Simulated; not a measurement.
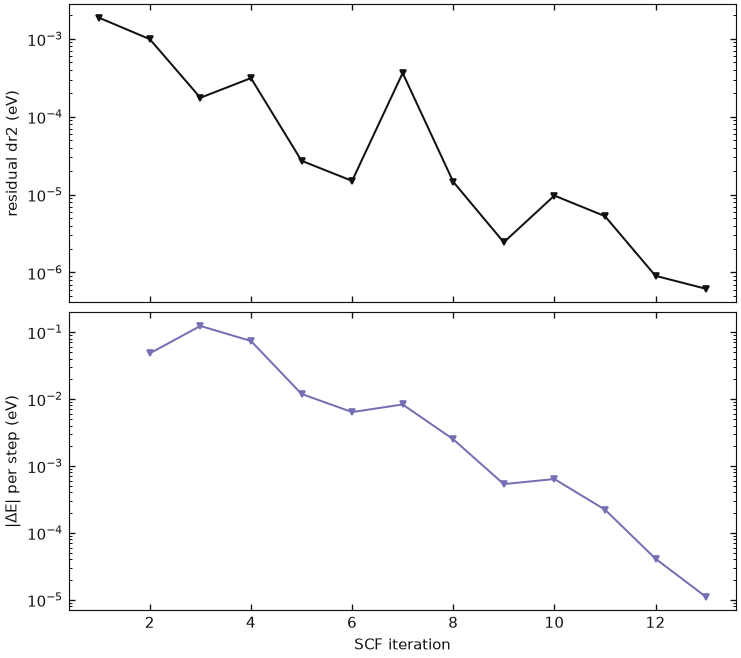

The plot shows the SCF iterations of a calculation: density residual dr2, step-to-step change of the Harris–Foulkes energy. The run starts from the density of an earlier run.

The run: TbGa (Cmcm, 4 atoms in the cell), by the program, DFT PBE+U, spin-orbit coupling, plane waves, PAW; cutoff 420 eV, 8×8×8 k-mesh, Gaussian smearing of 0.05 eV, U = 6 eV on Tb f.

> How did this run end?

It did not finish: the time limit cut it off after 13 iterations. The residual is still falling at the last step (down to 6 × 10⁻⁷).

> Read the residual at the first and at the last step drawn.

It starts near 1.9 × 10⁻³ and ends near 6 × 10⁻⁷ eV.

Cost: the PBE+U single point with spin-orbit coupling behind this was stopped at its time limit after 2.6 min of wall time on 4 threads of Arm Neoverse V1. Shared host; development build.
